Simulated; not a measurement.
**CH5Al: molecular dynamics**

The plan is to follow the molecule's vibrations and see whether its bonds hold. The start is relaxed first. Runs: 40 steps of 2.5 fs at constant energy, with velocities drawn for 400 K; 100 steps of 0.25 fs under a Langevin thermostat at 50 K; 100 steps of 0.25 fs under a Langevin thermostat, set from 700 K to 2100 K by a schedule.

All numbers below are computed with an electronic-structure code (RKS B3LYP/def2-SVP).

**1. The starting structure**

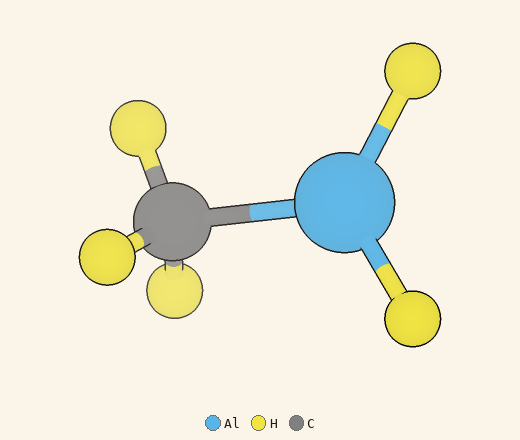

Start, viewed from a chosen angle; aluminium blue, hydrogen yellow, carbon grey.

As a file:

```xyz
7

Al    0.0000    0.0000    0.0000
H     0.0000    0.0000    1.5600
H     1.3510    0.0000   -0.7800
C    -1.7060    0.0000   -0.9850
H    -2.2662   -0.9305   -0.7558
H    -2.3102    0.8797   -0.6796
H    -1.5043    0.0508   -2.0753
```

**2. Relaxing the start**

input.yaml reads:

```yaml
crystal:
  periodic: [false, false, false]
  atoms:
    - { symbol: Al, position_ang: [0.0, 0.0, 0.0] }
    - { symbol: H, position_ang: [0.0, 0.0, 1.56] }
    - { symbol: H, position_ang: [1.351, 0.0, -0.78] }
    - { symbol: C, position_ang: [-1.706, 0.0, -0.985] }
    - { symbol: H, position_ang: [-2.2662, -0.9305, -0.7558] }
    - { symbol: H, position_ang: [-2.3102, 0.8797, -0.6796] }
    - { symbol: H, position_ang: [-1.5043, 0.0508, -2.0753] }
basis:
  gaussian: { orbitals: def2-SVP }
hamiltonian:
  xc: b3lyp
relax:
  f_tol: 0.02
  max_steps: 40
output:
  orbitals: {}
```

The run is started by

```bash
> dft run input.yaml --threads 1 --pin off --max-ram 2048MiB --backend cpu --events-out ev --progress --plain --runs-dir out
```

Output, shortened:

```text
Warning: RAYON_NUM_THREADS=1 ignored (pool sized by the plan → 1); use --threads N
[...]
Functional definition: B3LYP
[...]
605 factors; integrals over basis functions are off by at most 6.5e-4 eV
[...]
mean field -7712.86493420 eV, -283.4425583643 hartree, gradient 3.5e-5 eV, S^2 0.000000; 0 other end points of the search recorded, 0 dependent functions left out
[...]
reference -7712.86515906 eV, -283.4425666276 hartree; 12, 12 occupied and 45, 45 virtual orbitals, 605 factors
relax step   1: F+E_penalty+E_count = -7712.86493420 eV  Δ(F+E_penalty+E_count) = +0.000e0 eV  max|allowed force component| = 4.492e-1 eV/Å  Δτ_max = 0.0000 Å  (20 SCF iters, accepted)
[...]
relax step   3: F+E_penalty+E_count = -7712.89626037 eV  Δ(F+E_penalty+E_count) = -1.477e-3 eV  max|allowed force component| = 4.496e-2 eV/Å  Δτ_max = 0.0133 Å  (21 SCF iters, accepted)
[...]
relax step   4: F+E_penalty+E_count = -7712.89640998 eV  Δ(F+E_penalty+E_count) = -1.496e-4 eV  max|allowed force component| = 1.352e-2 eV/Å  Δτ_max = 0.0057 Å  (19 SCF iters, accepted)
605 factors; integrals over basis functions are off by at most 7.4e-4 eV
[...]
mean field -7712.89640998 eV, -283.4437150777 hartree, gradient 1.3e-5 eV, S^2 0.000000; 1 other end points of the search recorded, 0 dependent functions left out
[...]
reference -7712.89663499 eV, -283.4437233469 hartree; 12, 12 occupied and 45, 45 virtual orbitals, 605 factors
Total energy: -7712.89663499 eV, -283.4437233469 hartree
Atom 0 at     0.007145     0.001305    -0.008292 Å, force     0.013518     0.000030     0.004805 eV/Å
Atom 1 at     0.001675    -0.001667     1.582705 Å, force    -0.005648    -0.000119    -0.006550 eV/Å
Atom 2 at     1.406948    -0.001738    -0.763740 Å, force    -0.004838    -0.000147     0.001303 eV/Å
Atom 3 at    -1.689554     0.002908    -0.992220 Å, force    -0.000326     0.001489    -0.006560 eV/Å
Atom 4 at    -2.275400    -0.905400    -0.760543 Å, force    -0.001200    -0.005025     0.003417 eV/Å
Atom 5 at    -2.323153     0.855424    -0.687751 Å, force    -0.001410     0.003822     0.003306 eV/Å
Atom 6 at    -1.563361     0.049168    -2.085859 Å, force    -0.000096    -0.000050     0.000279 eV/Å
Dipole moment:    -0.135576     0.000362    -0.077671 e Å
```

Run time: 7.1 s. Hardware: 1 thread of Arm Neoverse V1, shared host; peak memory 0.11 GiB.

The steps of the relaxation:

| step | energy from step 1 (eV) | largest force component (eV/Å) |
| --- | --- | --- |
| 1 | 0.0000 | 0.4492 |
| 2 | -0.0298 | 0.1373 |
| 3 | -0.0313 | 0.0450 |
| 4 | -0.0315 | 0.0135 |

Step 1 is the start.

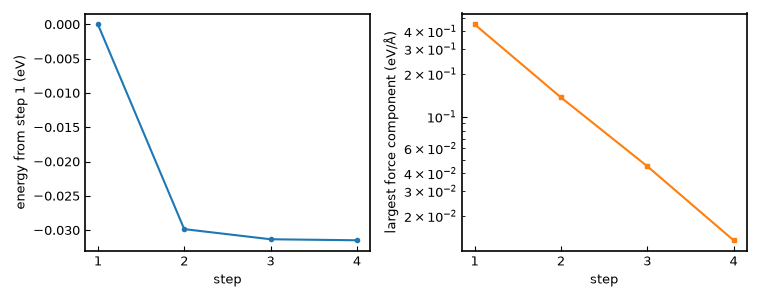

Energy and largest force along the relaxation.

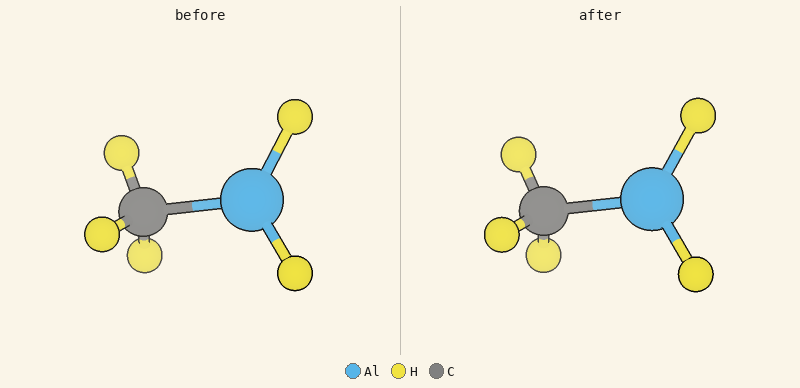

The structure before (left) and after (right), drawn at the same scale.

After: Bond lengths: Al1–H2 1.591 Å, Al1–H3 1.591 Å, Al1–C4 1.961 Å, C4–H5 1.105 Å, C4–H6 1.105 Å, C4–H7 1.102 Å. Angles: H2–Al1–H3 118.6°, H2–Al1–C4 119.9°, H3–Al1–C4 121.5°, Al1–C4–H5 110.7°, Al1–C4–H6 111.0°, Al1–C4–H7 113.5°, H5–C4–H6 105.8°, H5–C4–H7 107.7°, H6–C4–H7 107.9°.

**3. Run 1**

40 steps of 2.5 fs at constant energy, with velocities drawn for 400 K, from the relaxed start.

input.yaml reads:

```yaml
crystal:
  periodic: [false, false, false]
  atoms:
    - { symbol: Al, position_ang: [0.007145, 0.001305, -0.008292] }
    - { symbol: H, position_ang: [0.001675, -0.001667, 1.582705] }
    - { symbol: H, position_ang: [1.406948, -0.001738, -0.76374] }
    - { symbol: C, position_ang: [-1.689554, 0.002908, -0.99222] }
    - { symbol: H, position_ang: [-2.2754, -0.9054, -0.760543] }
    - { symbol: H, position_ang: [-2.323153, 0.855424, -0.687751] }
    - { symbol: H, position_ang: [-1.563361, 0.049168, -2.085859] }
basis:
  gaussian: { orbitals: def2-SVP }
hamiltonian:
  xc: b3lyp
md:
  timestep: 2.5
  n_steps: 40
  ensemble: nve
  temperature: 400.0
  initial_velocities: maxwell_boltzmann
  seed: 286193
```

The run is started by

```bash
> dft run input.yaml --threads 1 --pin off --max-ram 2048MiB --backend cpu --events-out ev --progress --plain --runs-dir out
```

Output, shortened:

```text
Warning: RAYON_NUM_THREADS=1 ignored (pool sized by the plan → 1); use --threads N
[...]
[... 1 set-up line as earlier in the session ...]
[...]
606 factors; integrals over basis functions are off by at most 6.1e-4 eV
[...]
mean field -7712.89641008 eV, -283.4437150815 hartree, gradient 4.4e-5 eV, S^2 0.000000; 0 other end points of the search recorded, 0 dependent functions left out
[...]
reference -7712.89663509 eV, -283.4437233506 hartree; 12, 12 occupied and 45, 45 virtual orbitals, 606 factors
md step     0: t =     0.00 fs  T =   400.0 K  F+E_penalty+E_count = -7712.89641008 eV  E_kin = 0.258520 eV  conserved = -7712.63789008 eV  (20 SCF iters)
[...]
md step    10: t =    25.00 fs  T =   289.1 K  F+E_penalty+E_count = -7712.80476369 eV  E_kin = 0.186816 eV  conserved = -7712.61794811 eV  (22 SCF iters)
[...]
md step    39: t =    97.50 fs  T =   143.0 K  F+E_penalty+E_count = -7712.67808118 eV  E_kin = 0.092402 eV  conserved = -7712.58567895 eV  (21 SCF iters)
[...]
md step    40: t =   100.00 fs  T =   189.1 K  F+E_penalty+E_count = -7712.72519708 eV  E_kin = 0.122209 eV  conserved = -7712.60298846 eV  (22 SCF iters)
Total energy: -7712.72542468 eV, -283.4374314841 hartree
Atom 0 at    -0.008117    -0.020709    -0.002161 Å, force     0.528835     0.845461     0.229522 eV/Å
Atom 1 at     0.302507    -0.375114     1.543906 Å, force    -0.112381    -0.145862    -0.386565 eV/Å
Atom 2 at     1.109718     0.739864    -0.894756 Å, force     0.024117    -0.326201     0.294825 eV/Å
Atom 3 at    -1.681580     0.016431    -0.971001 Å, force     0.444112    -1.488342    -1.171391 eV/Å
Atom 4 at    -2.520421    -0.606012    -0.616440 Å, force    -0.057530     0.272297    -0.063243 eV/Å
Atom 5 at    -1.972568     1.048024    -1.161645 Å, force    -0.298208     0.451667     0.053646 eV/Å
Atom 6 at    -1.359022    -0.382857    -2.003198 Å, force    -0.528946     0.390979     1.043206 eV/Å
Dipole moment:    -0.138934    -0.141320    -0.047197 e Å
```

It took 52 s on 1 thread of Arm Neoverse V1, shared host; peak memory 0.096 GiB.

**4. The trajectory**

One step in 3; energies are changes from step 0:

| time (fs) | T (K) | potential energy change (meV/atom) | total energy change (meV/atom) |
| --- | --- | --- | --- |
| 0.0 | 400 | 0.0 | 0.00 |
| 7.5 | 195 | 23.9 | 4.99 |
| 15.0 | 148 | 25.8 | 2.50 |
| 22.5 | 238 | 20.0 | 5.02 |
| 30.0 | 169 | 25.7 | 4.40 |
| 37.5 | 167 | 27.0 | 5.54 |
| 45.0 | 254 | 19.8 | 6.39 |
| 52.5 | 196 | 22.6 | 3.83 |
| 60.0 | 109 | 32.6 | 5.69 |
| 67.5 | 307 | 12.8 | 4.25 |
| 75.0 | 288 | 16.3 | 5.96 |
| 82.5 | 211 | 22.5 | 5.06 |
| 90.0 | 242 | 20.6 | 5.97 |
| 97.5 | 143 | 31.2 | 7.46 |
| 100.0 | 189 | 24.5 | 4.99 |

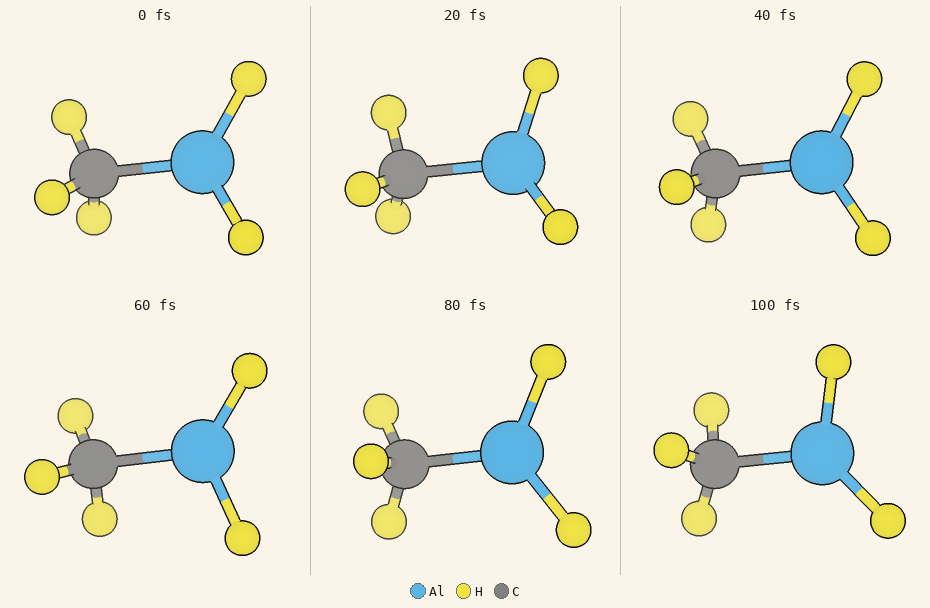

Six frames of the run, seen from a chosen angle. Sticks join atoms within a bonding distance in each frame.

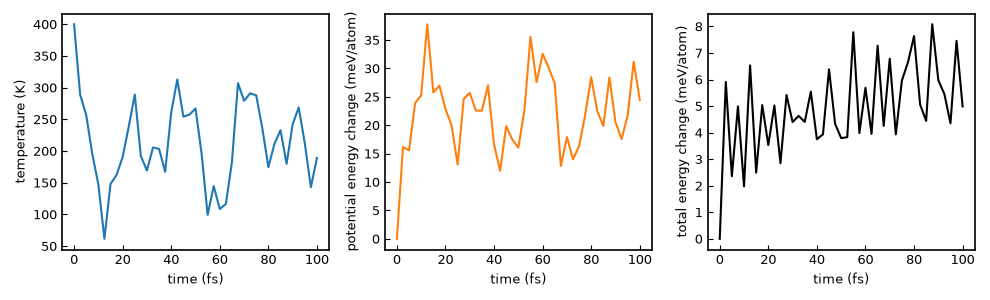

Traces against time; each panel has its own scale.

**5. Positions and forces**

Positions (Å) and forces (eV/Å):

```xyz
7
time_fs=12.5 T=61 dE=0.2645
Al    0.010   -0.026    0.000    0.290    1.362    0.234
H     0.120    0.217    1.640   -0.038   -0.448   -0.756
H     1.343    0.334   -0.917   -0.486   -0.491    0.475
C    -1.708    0.017   -0.985    1.719   -1.036   -1.452
H    -2.336   -0.850   -0.847   -0.507   -0.706    0.205
H    -2.326    0.870   -0.820   -0.580    1.179    0.331
H    -1.408   -0.001   -2.086   -0.397    0.140    0.962
7
time_fs=25.0 T=289 dE=0.0916
Al    0.002    0.000    0.004    0.226   -0.087   -0.165
H     0.212   -0.044    1.596   -0.186   -0.026   -0.214
H     1.309    0.200   -0.909   -0.096   -0.010    0.184
C    -1.693   -0.025   -1.001   -0.581    0.696    1.063
H    -2.467   -0.810   -0.822    0.415    0.373   -0.024
H    -2.167    0.980   -0.756    0.155   -0.790   -0.137
H    -1.453    0.033   -2.055    0.066   -0.156   -0.706
7
time_fs=37.5 T=167 dE=0.1892
Al   -0.001    0.021   -0.003   -0.440   -0.786   -0.601
H     0.079   -0.319    1.481   -0.082    0.048    1.031
H     1.319    0.081   -0.771    0.826    0.331   -0.452
C    -1.668   -0.033   -0.998   -1.345    1.023    1.002
H    -2.449   -0.775   -0.682    0.570    0.273   -0.038
H    -2.150    0.980   -0.726    0.345   -0.957   -0.499
H    -1.589   -0.075   -2.082    0.126    0.069   -0.443
7
time_fs=50.0 T=267 dE=0.1124
Al    0.010    0.002   -0.019    0.054    0.254    0.263
H    -0.173   -0.333    1.542    0.219    0.022   -0.150
H     1.461    0.280   -0.642   -0.171   -0.077    0.055
C    -1.692    0.015   -0.980    1.008   -0.503   -1.663
H    -2.202   -0.804   -0.482   -0.663   -0.390    0.101
H    -2.292    0.915   -0.907   -0.340    0.498    0.223
H    -1.604   -0.227   -2.095   -0.106    0.197    1.172
7
time_fs=62.5 T=117 dE=0.2109
Al    0.019   -0.008   -0.024    0.142    0.687    0.917
H    -0.186   -0.330    1.597    0.271    0.015   -0.799
H     1.528    0.455   -0.520   -0.733   -0.368    0.041
C    -1.701    0.029   -0.988    0.489   -1.277    0.141
H    -2.289   -0.742   -0.463   -0.065   -0.208    0.132
H    -2.351    0.886   -0.946   -0.157    1.018    0.002
H    -1.651   -0.327   -2.020    0.053    0.132   -0.434
7
time_fs=75.0 T=288 dE=0.1142
Al    0.012    0.011   -0.007   -0.101   -0.509   -0.261
H     0.048   -0.476    1.500   -0.077    0.088    0.128
H     1.417    0.404   -0.643   -0.102    0.142   -0.086
C    -1.705   -0.028   -1.003    0.000    1.348    1.968
H    -2.469   -0.667   -0.500    0.241    0.411   -0.274
H    -2.016    1.071   -0.933   -0.100   -0.984    0.054
H    -1.667   -0.218   -2.043    0.138   -0.496   -1.529
7
time_fs=87.5 T=180 dE=0.1989
Al   -0.001    0.005    0.003   -0.600   -0.464   -0.692
H     0.192   -0.470    1.439    0.076   -0.173    0.942
H     1.177    0.503   -0.844    0.727    0.375   -0.304
C    -1.675   -0.035   -0.986   -0.409    1.044   -1.224
H    -2.601   -0.503   -0.628    0.103   -0.346    0.150
H    -1.937    1.080   -0.938    0.203   -0.779   -0.318
H    -1.552   -0.273   -2.110   -0.100    0.343    1.446
7
time_fs=100.0 T=189 dE=0.1712
Al   -0.008   -0.021   -0.002    0.529    0.846    0.230
H     0.302   -0.375    1.544   -0.112   -0.146   -0.387
H     1.110    0.740   -0.895    0.024   -0.326    0.295
C    -1.682    0.016   -0.971    0.444   -1.488   -1.171
H    -2.520   -0.606   -0.616   -0.058    0.272   -0.063
H    -1.973    1.048   -1.162   -0.298    0.452    0.054
H    -1.359   -0.383   -2.003   -0.529    0.391    1.043
```

On run 1: The temperature starts at 400 K and averages 208 K in the second half, where it ranges from 99 to 307 K; a mean near half the start is what vibrations about a minimum give, since they share energy equally between motion and strain. The total energy strays from its start by at most 8.08 meV/atom, 41 % of the mean kinetic energy, which is poor: the step of 2.5 fs is too long for the fastest motion. The bonds all hold.

**6. Run 2**

100 steps of 0.25 fs under a Langevin thermostat at 50 K, starting from the last frame of an earlier run, with new velocities.

input.yaml reads:

```yaml
crystal:
  periodic: [false, false, false]
  atoms:
    - { symbol: Al, position_ang: [-0.008117, -0.020709, -0.002161] }
    - { symbol: H, position_ang: [0.302507, -0.375114, 1.543906] }
    - { symbol: H, position_ang: [1.109718, 0.739864, -0.894756] }
    - { symbol: C, position_ang: [-1.68158, 0.016431, -0.971001] }
    - { symbol: H, position_ang: [-2.520421, -0.606012, -0.61644] }
    - { symbol: H, position_ang: [-1.972568, 1.048024, -1.161645] }
    - { symbol: H, position_ang: [-1.359022, -0.382857, -2.003198] }
basis:
  gaussian: { orbitals: def2-SVP }
hamiltonian:
  xc: b3lyp
md:
  timestep: 0.25
  n_steps: 100
  ensemble: nvt_langevin
  temperature: 50.0
  initial_velocities: maxwell_boltzmann
  seed: 172972
  friction: 0.02
```

The run is started by

```bash
> dft run input.yaml --threads 1 --pin off --max-ram 2048MiB --backend cpu --events-out ev --progress --plain --runs-dir out
```

Output, shortened:

```text
Warning: RAYON_NUM_THREADS=1 ignored (pool sized by the plan → 1); use --threads N
[...]
[... 1 set-up line as earlier in the session ...]
[...]
607 factors; integrals over basis functions are off by at most 3.4e-4 eV
[...]
mean field -7712.72519861 eV, -283.4374231759 hartree, gradient 2.5e-5 eV, S^2 0.000000; 0 other end points of the search recorded, 0 dependent functions left out
[...]
reference -7712.72542494 eV, -283.4374314936 hartree; 12, 12 occupied and 45, 45 virtual orbitals, 607 factors
md step     0: t =     0.00 fs  T =    42.9 K  F+E_penalty+E_count = -7712.72519861 eV  E_kin = 0.038778 eV  (21 SCF iters)
[...]
md step    12: t =     3.00 fs  T =    72.3 K  F+E_penalty+E_count = -7712.75464980 eV  E_kin = 0.065436 eV  (20 SCF iters)
[...]
md step    24: t =     6.00 fs  T =    79.0 K  F+E_penalty+E_count = -7712.76397706 eV  E_kin = 0.071447 eV  (20 SCF iters)
[...]
md step    36: t =     9.00 fs  T =   134.2 K  F+E_penalty+E_count = -7712.81066608 eV  E_kin = 0.121419 eV  (19 SCF iters)
[...]
md step    48: t =    12.00 fs  T =   131.6 K  F+E_penalty+E_count = -7712.81916641 eV  E_kin = 0.119079 eV  (19 SCF iters)
md step    49: t =    12.25 fs  T =   132.6 K  F+E_penalty+E_count = -7712.82182088 eV  E_kin = 0.119986 eV  (19 SCF iters)
```

**7. More of the same log: dynamics from the last frame of an earlier run**

Output, continued, shortened:

```text
md step    50: t =    12.50 fs  T =   137.9 K  F+E_penalty+E_count = -7712.82557109 eV  E_kin = 0.124780 eV  (19 SCF iters)
[...]
md step    62: t =    15.50 fs  T =   174.4 K  F+E_penalty+E_count = -7712.86545340 eV  E_kin = 0.157759 eV  (20 SCF iters)
[...]
md step    74: t =    18.50 fs  T =   137.7 K  F+E_penalty+E_count = -7712.84551901 eV  E_kin = 0.124558 eV  (19 SCF iters)
[...]
md step    86: t =    21.50 fs  T =   110.7 K  F+E_penalty+E_count = -7712.84690230 eV  E_kin = 0.100178 eV  (20 SCF iters)
[...]
md step    98: t =    24.50 fs  T =   106.4 K  F+E_penalty+E_count = -7712.83945986 eV  E_kin = 0.096252 eV  (19 SCF iters)
[...]
md step    99: t =    24.75 fs  T =   108.9 K  F+E_penalty+E_count = -7712.84074916 eV  E_kin = 0.098567 eV  (19 SCF iters)
[...]
md step   100: t =    25.00 fs  T =   115.4 K  F+E_penalty+E_count = -7712.84167276 eV  E_kin = 0.104375 eV  (21 SCF iters)
Total energy: -7712.84189961 eV, -283.4417118587 hartree
Atom 0 at     0.005178     0.004320    -0.003947 Å, force    -0.671685    -0.614539    -0.241881 eV/Å
Atom 1 at     0.018532    -0.521337     1.497424 Å, force     0.003407     0.141627     0.043564 eV/Å
Atom 2 at     1.353574     0.372920    -0.695650 Å, force     0.336743     0.233606    -0.150535 eV/Å
Atom 3 at    -1.730319    -0.004258    -0.989061 Å, force     0.249293     0.066054    -0.045717 eV/Å
Atom 4 at    -2.458756    -0.694900    -0.521693 Å, force     0.086469     0.138330    -0.036070 eV/Å
Atom 5 at    -2.119207     1.025663    -0.845589 Å, force    -0.184547    -0.085740    -0.102390 eV/Å
Atom 6 at    -1.725291    -0.198068    -2.090333 Å, force     0.180320     0.120663     0.533029 eV/Å
Dipole moment:    -0.105979     0.077812    -0.050554 e Å
```

Run time: 2 min. Hardware: 1 thread of Arm Neoverse V1, shared host; peak memory 0.095 GiB.

**8. Frames and traces**

One step in 4; energies are changes from step 0:

| time (fs) | T (K) | potential energy change (meV/atom) |
| --- | --- | --- |
| 0.0 | 43 | 0.0 |
| 1.0 | 30 | 1.7 |
| 2.0 | 45 | -0.2 |
| 3.0 | 72 | -4.2 |
| 4.0 | 88 | -6.8 |
| 5.0 | 88 | -6.9 |
| 6.0 | 79 | -5.5 |
| 7.0 | 87 | -6.1 |
| 8.0 | 111 | -9.3 |
| 9.0 | 134 | -12.2 |
| 10.0 | 139 | -13.4 |
| 11.0 | 133 | -13.1 |
| 12.0 | 132 | -13.4 |
| 13.0 | 146 | -15.7 |
| 14.0 | 178 | -18.5 |
| 15.0 | 176 | -20.1 |
| 16.0 | 168 | -19.4 |
| 17.0 | 146 | -17.3 |
| 18.0 | 134 | -16.5 |
| 19.0 | 142 | -18.2 |
| 20.0 | 138 | -19.5 |
| 21.0 | 126 | -18.5 |
| 22.0 | 101 | -16.4 |
| 23.0 | 93 | -15.4 |
| 24.0 | 99 | -15.9 |
| 25.0 | 115 | -16.6 |

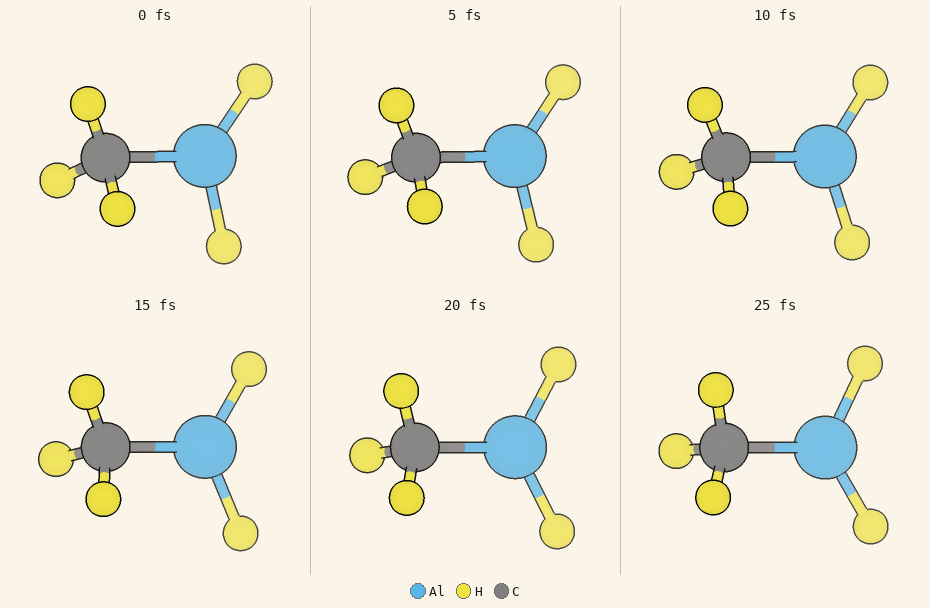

The system at six times, viewed from a chosen angle. Sticks join atoms within a bonding distance in each frame.

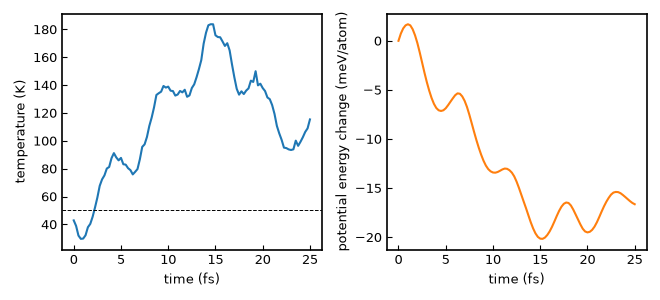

Traces against time; each panel has its own scale. The dashed line is the set temperature.

(Part 1 of 2 ends here.)
